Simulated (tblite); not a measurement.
# Geometry relaxation of BSiPH4O6

BSiPH4O6, computed with GFN2-xTB geometry optimisation, gas phase (tblite 0.8.0).

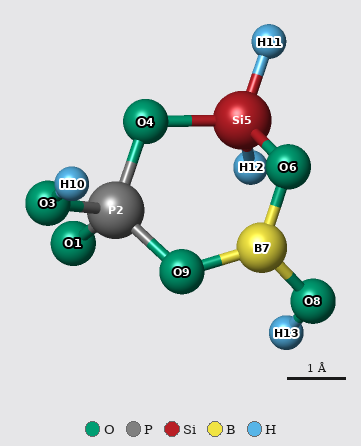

Fig. 1: The starting structure (ball-and-stick view, seen at a tilt; atoms are numbered from 1 in the order of the input). Bond lengths as drawn: B–O 1.45 to 1.47 Å, H–O 0.99 to 1.01 Å, H–Si 1.45 to 1.46 Å, O–P 1.54 to 1.72 Å and O–Si 1.71 to 1.73 Å.

**The input**
```
{"job": {"kind": "relax", "xc": "GFN2-xTB", "basis": "xTB"}, "charge": 0, "multiplicity": 1}
O      1.033884     0.023441     2.265479
P      1.190384    -0.123009     0.740950
O      2.833355    -0.554987     0.458605
O      0.917673     1.361617     0.042244
Si    -0.682164     1.485599    -0.593979
O     -0.865354     0.107026    -1.592130
B     -0.853049    -1.032850    -0.656493
O     -2.146866    -1.567205    -0.271430
O      0.288967    -1.396281     0.169815
H      3.008541    -0.706349    -0.520632
H     -0.859409     2.741679    -1.304120
H     -1.608930     1.352535     0.528118
H     -2.236797    -1.678897     0.704851
```

The first line tells a small driver script what to run in tblite; the rest is the geometry in Å.

Run as:
```bash
OMP_NUM_THREADS=1 python <driver script> task.json out
```

**What the program printed**
```
step      E/eV     max force
  0    -877.37483    5.614
  1    -878.32801    4.146
  2    -878.83906    1.538
  3    -878.98523    1.350
  4    -879.06378    0.663
  5    -879.09331    0.545
  6    -879.15869    0.551
  7    -879.19455    0.556
  8    -879.25870    0.672
  9    -879.31940    0.724
 10    -879.39086    0.676
 11    -879.44438    0.682
 12    -879.47906    0.787
 13    -879.51498    0.658
 14    -879.55325    0.751
 15    -879.60142    0.764
 16    -879.63551    0.531
 17    -879.67591    0.729
 18    -879.71643    0.749
 19    -879.75449    0.563
 20    -879.79264    1.177
 21    -879.82639    0.580
 22    -879.86533    0.570
 23    -879.88794    0.363
 24    -879.90702    0.385
 25    -879.92642    0.416
 26    -879.94134    0.443
 27    -879.95193    0.305
 28    -879.95924    0.234
 29    -879.96486    0.208
 30    -879.96985    0.166
 31    -879.97479    0.170
 32    -879.98076    0.212
 33    -879.98798    0.241
 34    -879.99580    0.224
 35    -880.00281    0.183
 36    -880.00810    0.168
 37    -880.01196    0.142
 38    -880.01485    0.147
 39    -880.01679    0.151
 40    -880.01875    0.123
 41    -880.02075    0.088
 42    -880.02260    0.084
 43    -880.02350    0.082
 44    -880.02465    0.110
 45    -880.02613    0.111
 46    -880.02821    0.151
 47    -880.03018    0.117
 48    -880.03186    0.107
 49    -880.03329    0.087
 50    -880.03471    0.085
 51    -880.03640    0.120
 52    -880.03815    0.116
 53    -880.03975    0.143
 54    -880.04121    0.085
 55    -880.04269    0.110
 56    -880.04401    0.077
 57    -880.04521    0.075
 58    -880.04595    0.079
 59    -880.04663    0.073
 60    -880.04751    0.099
 61    -880.04845    0.069
 62    -880.04915    0.053
 63    -880.04957    0.060
 64    -880.04988    0.051
 65    -880.05020    0.071
 66    -880.05050    0.039
 67    -880.05073    0.031
 68    -880.05091    0.045
 69    -880.05111    0.050
 70    -880.05136    0.051
 71    -880.05164    0.045
 72    -880.05191    0.039
 73    -880.05214    0.043
 74    -880.05235    0.046
 75    -880.05260    0.047
 76    -880.05296    0.044
 77    -880.05335    0.037
 78    -880.05357    0.024
 79    -880.05363    0.018
 80    -880.05364    0.020
 81    -880.05365    0.012
 82    -880.05367    0.013
 83    -880.05369    0.019
 84    -880.05371    0.013
 85    -880.05371    0.006
```

**Trajectory as extended XYZ (Å, eV, eV/Å), 17 of the 30 frames kept, from step=0 to step=85**
```
13
Properties=species:S:1:pos:R:3:forces:R:3 step=0 energy=-877.37483
O     1.0339    0.0234    2.2655   -0.0280  -0.5830  -4.6000
P     1.1904   -0.1230    0.7410    2.3750   0.2350   5.0810
O     2.8334   -0.5550    0.4586   -2.9490   0.5800  -2.0510
O     0.9177    1.3616    0.0422   -1.3920  -2.2450  -0.7360
Si   -0.6822    1.4856   -0.5940    0.8040  -1.0030  -0.3490
O    -0.8654    0.1070   -1.5921    0.5510  -0.8480   3.1490
B    -0.8530   -1.0328   -0.6565   -1.5080   0.2840   0.7970
O    -2.1469   -1.5672   -0.2714    2.6280   1.2200   0.1020
O     0.2890   -1.3963    0.1698   -0.9760   2.7260  -1.7610
H     3.0085   -0.7063   -0.5206   -0.2180   0.2640   1.7020
H    -0.8594    2.7417   -1.3041    0.4110  -0.4250  -0.1460
H    -1.6089    1.3525    0.5281    0.0040   0.1000   0.0270
H    -2.2368   -1.6789    0.7049    0.3000  -0.3050  -1.2140
13
Properties=species:S:1:pos:R:3:forces:R:3 step=6 energy=-879.15869
O     1.0153   -0.0164    2.2191   -0.2120   0.0680   0.3590
P     1.2102   -0.1177    0.7947    0.3670   0.0400  -0.4090
O     2.6800   -0.5076    0.4042    0.1630   0.0320   0.0010
O     0.8721    1.2216   -0.0253    0.1320   0.0790   0.2040
Si   -0.6584    1.4482   -0.5688    0.0530  -0.1850  -0.0490
O    -0.8756    0.0992   -1.4595   -0.1470  -0.0540   0.3150
B    -0.8687   -0.9467   -0.5552   -0.1260   0.0120  -0.3840
O    -2.0547   -1.5076   -0.2753    0.1670   0.1500   0.1890
O     0.3000   -1.2380    0.1021   -0.3620  -0.1190  -0.0590
H     2.9621   -0.6858   -0.4952   -0.3120   0.1220   0.0150
H    -0.7675    2.6437   -1.3355    0.3200   0.1370  -0.4150
H    -1.6024    1.3893    0.5311   -0.1500   0.1940   0.3150
H    -2.1922   -1.7698    0.6350    0.1070  -0.4770  -0.0810
13
Properties=species:S:1:pos:R:3:forces:R:3 step=12 energy=-879.47906
O     0.9293   -0.0360    2.2262    0.0890  -0.0130   0.1140
P     1.2016   -0.1164    0.8074   -0.0620   0.0940   0.0990
O     2.6843   -0.4672    0.4012   -0.3850  -0.1050  -0.0890
O     0.8899    1.2171   -0.0059   -0.1860   0.3230   0.0990
Si   -0.6537    1.5165   -0.5081    0.0390   0.1490  -0.1120
O    -1.0017    0.1713   -1.3611   -0.0180   0.0830   0.1440
B    -0.9078   -0.9138   -0.5441   -0.1720   0.1540   0.3480
O    -2.0549   -1.4694   -0.1656   -0.1900  -0.7500   0.1430
O     0.2840   -1.2080    0.0730    0.1960  -0.3870  -0.2300
H     2.7468   -0.5991   -0.5454    0.1790   0.0260  -0.0240
H    -0.4484    2.5010   -1.5561   -0.0200  -0.0420   0.1930
H    -1.6037    1.5737    0.6372    0.4170   0.2780  -0.4220
H    -2.0454   -2.1574    0.5127    0.1110   0.1900  -0.2640
13
Properties=species:S:1:pos:R:3:forces:R:3 step=15 energy=-879.60142
O     0.9158   -0.0372    2.2296   -0.0600  -0.1650   0.2500
P     1.1730   -0.1129    0.8100   -0.0880  -0.0500  -0.0920
O     2.6391   -0.4729    0.3882   -0.0110  -0.0110  -0.1280
O     0.8627    1.2486    0.0447    0.3110   0.0890   0.0640
Si   -0.6382    1.5703   -0.5130    0.1670  -0.1490  -0.4280
O    -1.0435    0.1938   -1.2802   -0.3280  -0.0810   0.1630
B    -0.9535   -0.9102   -0.4917    0.0770   0.0630   0.0740
O    -2.0804   -1.5368   -0.1365    0.4440  -0.6080   0.1320
O     0.2996   -1.2206    0.0256   -0.3500   0.0090   0.0620
H     2.7000   -0.5636   -0.5638    0.1680  -0.0030   0.0060
H    -0.3443    2.4605   -1.6086   -0.0600   0.1740  -0.0130
H    -1.5377    1.6879    0.6097   -0.1920   0.4110   0.1550
H    -1.9725   -2.2946    0.4573   -0.0770   0.3210  -0.2450
13
Properties=species:S:1:pos:R:3:forces:R:3 step=21 energy=-879.82639
O     0.8500   -0.1470    2.2506    0.1560   0.0080   0.3110
P     1.1141   -0.1199    0.8308    0.3990   0.1400   0.0440
O     2.5630   -0.4894    0.3375    0.1640  -0.0100   0.1290
O     0.8662    1.2898    0.1408   -0.1080   0.0010  -0.3060
Si   -0.5652    1.6605   -0.5700   -0.4300  -0.0710   0.2000
O    -1.3166    0.2611   -0.9907    0.1940   0.0950   0.2840
B    -1.0498   -0.9319   -0.3819   -0.2200   0.3380   0.0100
O    -2.0173   -1.8159   -0.1231   -0.0680  -0.0070  -0.3510
O     0.2395   -1.1607    0.0239   -0.1710  -0.4930  -0.2540
H     2.6392   -0.4734   -0.6182    0.0620   0.0030   0.0860
H    -0.1059    2.4024   -1.7591   -0.2460  -0.3320   0.3070
H    -1.4144    2.1790    0.5242    0.1780   0.1220  -0.4320
H    -1.7826   -2.6423    0.3064    0.0910   0.2040  -0.0260
13
Properties=species:S:1:pos:R:3:forces:R:3 step=27 energy=-879.95193
O     0.9123   -0.1722    2.2665    0.0280   0.0610  -0.0480
P     1.1273   -0.1477    0.8340    0.0270   0.0440   0.0670
O     2.5843   -0.5044    0.3592   -0.0730  -0.0680  -0.0180
O     0.8532    1.2472    0.1092   -0.0630  -0.0050  -0.0020
Si   -0.5943    1.6681   -0.5407    0.0560   0.1530  -0.0130
O    -1.4015    0.2901   -0.8444   -0.0920   0.0580   0.0610
B    -1.0986   -0.9292   -0.3448    0.1970   0.0360  -0.1330
O    -2.0091   -1.9025   -0.2490   -0.0170  -0.0590   0.1640
O     0.2017   -1.1852    0.0377    0.0800  -0.0690   0.1480
H     2.6906   -0.4582   -0.5914    0.0570  -0.0040   0.0100
H    -0.1461    2.3473   -1.7531   -0.1150  -0.2200  -0.0080
H    -1.3838    2.4212    0.4209   -0.0010  -0.0490   0.0380
H    -1.7159   -2.6622    0.2671   -0.0850   0.1200  -0.2670
13
Properties=species:S:1:pos:R:3:forces:R:3 step=33 energy=-879.98798
O     0.9382   -0.1441    2.2868    0.0170   0.0520  -0.1600
P     1.1299   -0.1431    0.8500   -0.0210  -0.0270  -0.0910
O     2.5723   -0.5303    0.3576    0.1060   0.0440   0.0270
O     0.8459    1.2376    0.0985    0.0530   0.0700   0.1090
Si   -0.6043    1.6964   -0.5226    0.0230  -0.1860   0.1500
O    -1.4362    0.3195   -0.7559    0.0500  -0.0640   0.0400
B    -1.0873   -0.9151   -0.3310   -0.0740  -0.0190   0.1210
O    -2.0050   -1.8871   -0.2685   -0.0100  -0.0870  -0.0220
O     0.2051   -1.1956    0.0669   -0.1040   0.1660   0.0770
H     2.7124   -0.4482   -0.5872   -0.0390  -0.0100   0.0660
H    -0.1733    2.2278   -1.8004   -0.0540   0.0460  -0.1360
H    -1.3733    2.4928    0.4261    0.0980  -0.0740  -0.0400
H    -1.7043   -2.6983    0.1509   -0.0440   0.0900  -0.1410
13
Properties=species:S:1:pos:R:3:forces:R:3 step=39 energy=-880.01679
O     0.9737   -0.1047    2.2908    0.0170   0.0420   0.1330
P     1.1413   -0.1268    0.8547   -0.0250  -0.0100   0.0870
O     2.5749   -0.5472    0.3628    0.0170   0.0460  -0.0030
O     0.8694    1.2635    0.1166   -0.0020  -0.0550  -0.1410
Si   -0.5908    1.6881   -0.5041   -0.0690   0.0380  -0.0540
O    -1.4890    0.3408   -0.6187    0.0990   0.0170   0.0420
B    -1.1191   -0.9062   -0.2650   -0.0670  -0.0540  -0.0340
O    -2.0117   -1.9011   -0.3327    0.0710  -0.0940   0.0210
O     0.1750   -1.1752    0.1251   -0.0370   0.0500  -0.0440
H     2.7467   -0.4417   -0.5723   -0.0470  -0.0050  -0.0270
H    -0.2521    2.1007   -1.8632    0.0030   0.0050   0.0660
H    -1.3035    2.5756    0.4015    0.0830  -0.0560   0.0090
H    -1.6944   -2.7534   -0.0242   -0.0450   0.0760  -0.0550
13
Properties=species:S:1:pos:R:3:forces:R:3 step=42 energy=-880.02260
O     0.9800   -0.0928    2.3020   -0.0100   0.0630  -0.0330
P     1.1417   -0.1236    0.8637   -0.0050   0.0320  -0.0190
O     2.5785   -0.5325    0.3688   -0.0110  -0.0380  -0.0090
O     0.8786    1.2538    0.0933   -0.0390  -0.0150  -0.0040
Si   -0.5873    1.6883   -0.5057   -0.0300  -0.0510   0.0130
O    -1.4883    0.3436   -0.6164    0.0180  -0.0370   0.0370
B    -1.1241   -0.9046   -0.2641    0.0370  -0.0300  -0.0120
O    -2.0116   -1.9021   -0.3381   -0.0130   0.0050  -0.0370
O     0.1714   -1.1688    0.1305    0.0100  -0.0050   0.0540
H     2.7314   -0.4428   -0.5722   -0.0410  -0.0070   0.0150
H    -0.2568    2.0910   -1.8626    0.0240   0.0660  -0.0450
H    -1.2920    2.5612    0.4138    0.0460   0.0170   0.0480
H    -1.7012   -2.7584   -0.0417    0.0150   0.0010  -0.0080
13
Properties=species:S:1:pos:R:3:forces:R:3 step=48 energy=-880.03186
O     0.9927   -0.0198    2.3097   -0.0310   0.0650  -0.0080
P     1.1421   -0.1021    0.8727   -0.0160  -0.0470  -0.0020
O     2.5695   -0.5388    0.3774    0.0030  -0.0410  -0.0080
O     0.8845    1.2413    0.0499    0.0140  -0.0290  -0.0250
Si   -0.5964    1.6774   -0.5112    0.0240   0.0700   0.0770
O    -1.5012    0.3354   -0.5651    0.0370   0.0330  -0.0480
B    -1.1195   -0.9182   -0.2458   -0.0640   0.0070   0.0280
O    -2.0064   -1.9107   -0.3843    0.0800   0.0280  -0.0300
O     0.1631   -1.1763    0.1843   -0.0440   0.0310   0.0080
H     2.6967   -0.4496   -0.5666    0.0260  -0.0260  -0.0270
H    -0.2805    2.0815   -1.8757   -0.0350   0.0090   0.0300
H    -1.2235    2.5699    0.4479   -0.0190  -0.0070  -0.0250
H    -1.7009   -2.7776   -0.1219    0.0240  -0.0960   0.0300
13
Properties=species:S:1:pos:R:3:forces:R:3 step=54 energy=-880.04121
O     0.9971    0.0966    2.3054    0.0410  -0.0260   0.0020
P     1.1422   -0.0909    0.8776    0.0110   0.0500   0.0160
O     2.5578   -0.5759    0.3836   -0.0530  -0.0370   0.0280
O     0.9051    1.2067   -0.0204    0.0520   0.0440  -0.0490
Si   -0.5934    1.6779   -0.4913   -0.0070   0.0290  -0.0160
O    -1.4986    0.3364   -0.5418   -0.0590  -0.0180  -0.0140
B    -1.1223   -0.9206   -0.2307    0.0190  -0.0270   0.0030
O    -1.9728   -1.9274   -0.4549   -0.0840   0.0130  -0.0090
O     0.1350   -1.1800    0.2644    0.0140   0.0190  -0.0180
H     2.6800   -0.4821   -0.5618    0.0230  -0.0460   0.0250
H    -0.3432    2.0979   -1.8608    0.0100   0.0300  -0.0230
H    -1.1764    2.5747    0.4874   -0.0380  -0.0120   0.0430
H    -1.6903   -2.8008   -0.1854    0.0710  -0.0180   0.0140
13
Properties=species:S:1:pos:R:3:forces:R:3 step=60 energy=-880.04751
O     0.9976    0.1220    2.2970    0.0190   0.0220  -0.0940
P     1.1417   -0.0784    0.8697   -0.0200  -0.0080   0.0430
O     2.5480   -0.6000    0.3920    0.0040   0.0190   0.0120
O     0.9210    1.2103   -0.0519   -0.0550  -0.0300   0.0400
Si   -0.5923    1.6810   -0.4913    0.0020  -0.0060  -0.0430
O    -1.4836    0.3304   -0.5968   -0.0430   0.0310   0.0090
B    -1.1230   -0.9217   -0.2485    0.0430   0.0400  -0.0170
O    -1.9741   -1.9341   -0.4507    0.0150  -0.0380   0.0370
O     0.1276   -1.1685    0.2681    0.0000   0.0030   0.0020
H     2.6818   -0.5221   -0.5529    0.0200  -0.0430   0.0080
H    -0.3480    2.1631   -1.8423    0.0050  -0.0010   0.0140
H    -1.2011    2.5225    0.5235    0.0100  -0.0180   0.0190
H    -1.6754   -2.7921   -0.1445    0.0000   0.0290  -0.0300
13
Properties=species:S:1:pos:R:3:forces:R:3 step=66 energy=-880.05050
O     1.0103    0.1823    2.2863   -0.0220  -0.0150   0.0020
P     1.1407   -0.0662    0.8667   -0.0050   0.0140   0.0030
O     2.5430   -0.6120    0.4052    0.0090   0.0140  -0.0040
O     0.9178    1.1959   -0.0860    0.0120   0.0230  -0.0240
Si   -0.5996    1.6803   -0.4920   -0.0060  -0.0020   0.0100
O    -1.4974    0.3332   -0.5969    0.0250  -0.0130   0.0060
B    -1.1241   -0.9163   -0.2493   -0.0320  -0.0220   0.0060
O    -1.9622   -1.9378   -0.4683    0.0110   0.0140   0.0040
O     0.1153   -1.1602    0.2934    0.0070  -0.0040  -0.0080
H     2.6848   -0.5726   -0.5406    0.0030  -0.0350  -0.0030
H    -0.3686    2.1878   -1.8348   -0.0030  -0.0100   0.0070
H    -1.1821    2.4943    0.5592   -0.0100   0.0230   0.0060
H    -1.6576   -2.7963   -0.1716    0.0120   0.0130  -0.0060
13
Properties=species:S:1:pos:R:3:forces:R:3 step=72 energy=-880.05191
O     1.0030    0.1902    2.2803   -0.0110   0.0030   0.0120
P     1.1389   -0.0601    0.8616    0.0140   0.0040  -0.0050
O     2.5452   -0.6033    0.4093    0.0140  -0.0100   0.0050
O     0.9156    1.2002   -0.0938    0.0030  -0.0050   0.0030
Si   -0.6057    1.6847   -0.4858    0.0020  -0.0080   0.0180
O    -1.5027    0.3362   -0.5791   -0.0050   0.0110   0.0150
B    -1.1269   -0.9149   -0.2426    0.0180   0.0210  -0.0030
O    -1.9605   -1.9370   -0.4700    0.0070  -0.0080  -0.0010
O     0.1173   -1.1597    0.2911    0.0110   0.0100  -0.0320
H     2.6933   -0.6126   -0.5367   -0.0350  -0.0080   0.0140
H    -0.3767    2.1753   -1.8345   -0.0180   0.0170  -0.0090
H    -1.1812    2.5087    0.5643    0.0070  -0.0110  -0.0230
H    -1.6394   -2.7955   -0.1926   -0.0070  -0.0170   0.0060
13
Properties=species:S:1:pos:R:3:forces:R:3 step=75 energy=-880.05260
O     0.9930    0.2061    2.2738    0.0000   0.0140   0.0260
P     1.1385   -0.0536    0.8579    0.0100  -0.0070   0.0200
O     2.5465   -0.5986    0.4149    0.0030  -0.0200   0.0050
O     0.9178    1.1984   -0.1073    0.0150   0.0090   0.0070
Si   -0.6062    1.6859   -0.4834    0.0080  -0.0070  -0.0170
O    -1.5013    0.3364   -0.5782   -0.0230  -0.0040   0.0100
B    -1.1237   -0.9147   -0.2429   -0.0170  -0.0110  -0.0150
O    -1.9548   -1.9402   -0.4702    0.0130   0.0320  -0.0090
O     0.1203   -1.1575    0.2897    0.0340  -0.0070  -0.0310
H     2.6771   -0.6401   -0.5324   -0.0050  -0.0080  -0.0010
H    -0.3808    2.1882   -1.8286   -0.0270   0.0080  -0.0060
H    -1.1746    2.5014    0.5748   -0.0080   0.0090   0.0000
H    -1.6316   -2.7992   -0.1968   -0.0010  -0.0080   0.0120
13
Properties=species:S:1:pos:R:3:forces:R:3 step=81 energy=-880.05365
O     0.9852    0.2100    2.2709   -0.0020  -0.0060   0.0030
P     1.1411   -0.0505    0.8559   -0.0010  -0.0010  -0.0020
O     2.5513   -0.5967    0.4223    0.0020   0.0050   0.0030
O     0.9196    1.2041   -0.1078   -0.0020  -0.0010  -0.0010
Si   -0.6074    1.6881   -0.4801   -0.0010   0.0040   0.0010
O    -1.5068    0.3400   -0.5583    0.0040   0.0030   0.0000
B    -1.1197   -0.9126   -0.2423    0.0000   0.0030  -0.0010
O    -1.9495   -1.9377   -0.4713    0.0010   0.0010  -0.0040
O     0.1334   -1.1562    0.2713   -0.0020  -0.0030   0.0010
H     2.6722   -0.6741   -0.5241    0.0030  -0.0010   0.0000
H    -0.3999    2.1837   -1.8304   -0.0050   0.0040  -0.0100
H    -1.1761    2.5124    0.5715    0.0060   0.0000   0.0040
H    -1.6232   -2.7983   -0.2063   -0.0010  -0.0080   0.0060
13
Properties=species:S:1:pos:R:3:forces:R:3 step=85 energy=-880.05371
O     0.9839    0.2089    2.2706   -0.0010   0.0020   0.0000
P     1.1408   -0.0504    0.8555    0.0010   0.0000   0.0000
O     2.5521   -0.5947    0.4232    0.0010  -0.0020  -0.0020
O     0.9194    1.2041   -0.1087    0.0000   0.0010   0.0000
Si   -0.6073    1.6891   -0.4808   -0.0020   0.0000   0.0010
O    -1.5057    0.3403   -0.5589   -0.0010  -0.0020  -0.0050
B    -1.1189   -0.9126   -0.2435   -0.0010  -0.0010   0.0010
O    -1.9485   -1.9379   -0.4724    0.0000  -0.0010   0.0010
O     0.1339   -1.1567    0.2708    0.0020   0.0010  -0.0040
H     2.6727   -0.6779   -0.5228    0.0010   0.0010   0.0030
H    -0.4037    2.1870   -1.8313   -0.0010  -0.0030   0.0010
H    -1.1746    2.5113    0.5731    0.0030   0.0030   0.0040
H    -1.6238   -2.7981   -0.2033   -0.0020   0.0000   0.0000
```

**Summary**

```csv
quantity,value
outcome,converged
total energy,−880.0537 eV
hardware,"1 CPU thread, shared host"
wall time,3.3 s
peak memory,0.18 GiB
```

Hardware used: one thread of Arm Neoverse V1. The machine was shared with other jobs.
